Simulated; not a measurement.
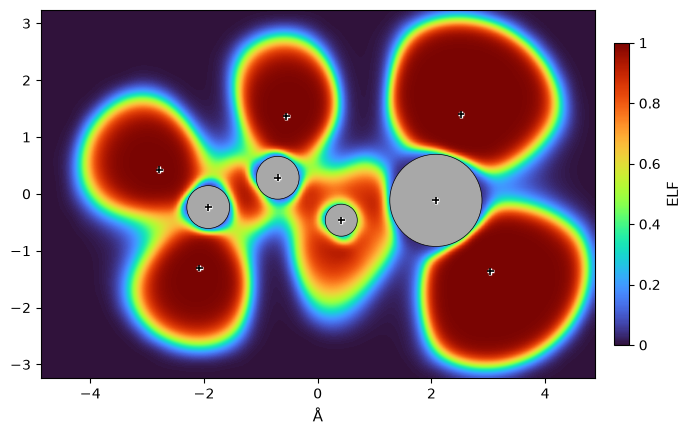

The electron localisation function on a plane through atoms (crosses mark nuclei in the plane; grey discs cover the cores).

Computed with an electronic-structure code, RKS PBE0-D4/def2-TZVPP.

Candidates:
A. CH$_{6}$ClGeN (SMILES [CH3][GeH]([NH2])[Cl])
B. BH$_{3}$SSeSi (SMILES [SeH][SiH]1BS1)
C. C$_{2}$H$_{5}$AlO (SMILES C=C[O][AlH2])

### Which system is this?

Candidate C: C$_{2}$H$_{5}$AlO on the molecular plane, which holds C, O, Al and H. C–C (1.33 Å): the ELF peaks at about 0.95 between the atoms; a short, multiple covalent bond. C–O (1.34 Å): the ELF peaks at about 0.85 between the atoms, as expected for a shared but strongly polarised pair.

Time and hardware: 3 timed runs behind this (PBE0-D4/def2-TZVPP single point) needed 3.2 to 4.2 s of wall time each, on 2 to 4 threads of Arm Neoverse V1 or Arm Neoverse V2. Shared hosts; development build.
